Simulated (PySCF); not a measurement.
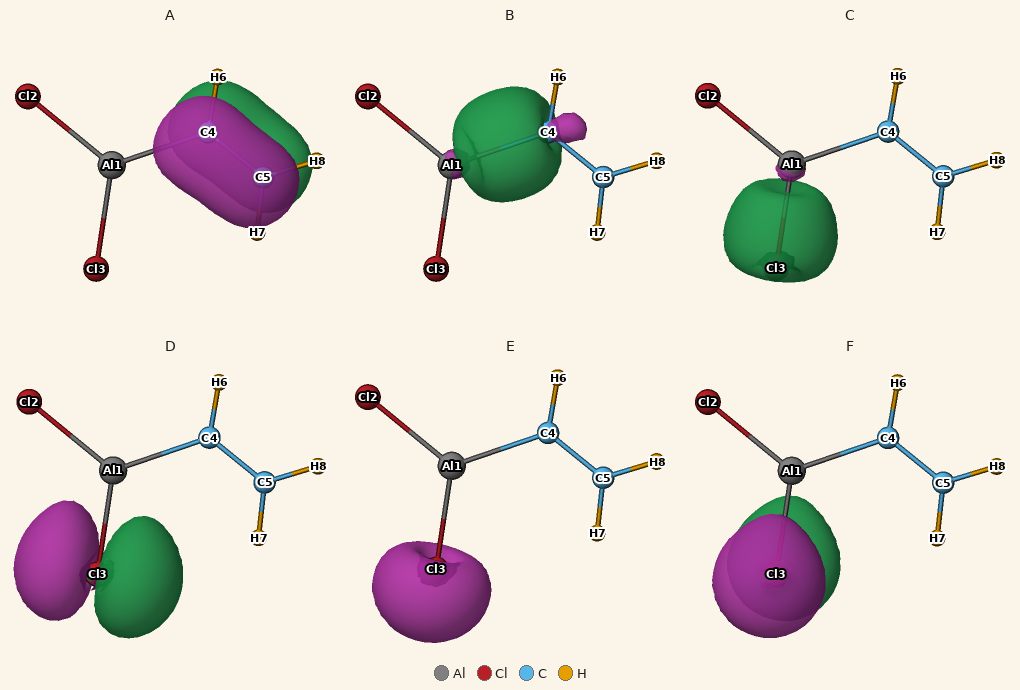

Figure. AlCl2(vinyl) (C$_{2}$H$_{3}$AlCl$_{2}$). Pipek–Mezey orbitals, occupied; each surface holds about 80 % of the orbital's density. Energies are diagonal elements of the Fock matrix.

Level of theory: B3LYP/6-311+G** (PySCF), at a geometry from GFN2-xTB. No frequency check shows the geometry to be a minimum. GFN2-xTB bond lengths at metals and heavier atoms can be off by up to 0.1 Å and shapes distorted, which carries into these values.

### Name the orbitals, with their atomic make-up and energies.

By panel:
- A: π bond C4–C5 (C4 49 %, C5 47 %, Al1 4 %; −8.2 eV)
- B: σ bond C4–Al1 (C4 64 %, Al1 35 %; −11.5 eV)
- C: σ bond Cl3–Al1 (Cl3 76 %, Al1 24 %; −17.3 eV)
- D: lone pair on Cl3 (p-type) (Cl3 96 %, Al1 4 %; −9.5 eV)
- E: lone pair on Cl3 (sp0.6-type) (Cl3 99 %; −16.6 eV)
- F: lone pair on Cl3 (p-type) (Cl3 94 %, Al1 6 %; −9.6 eV)

Cost: the PySCF run behind this (8 atoms in its input) took 18 s of wall time on one thread of Intel Xeon Platinum 8259CL (Skylake/Cascade Lake). The host was shared with other jobs, which can slow a run.
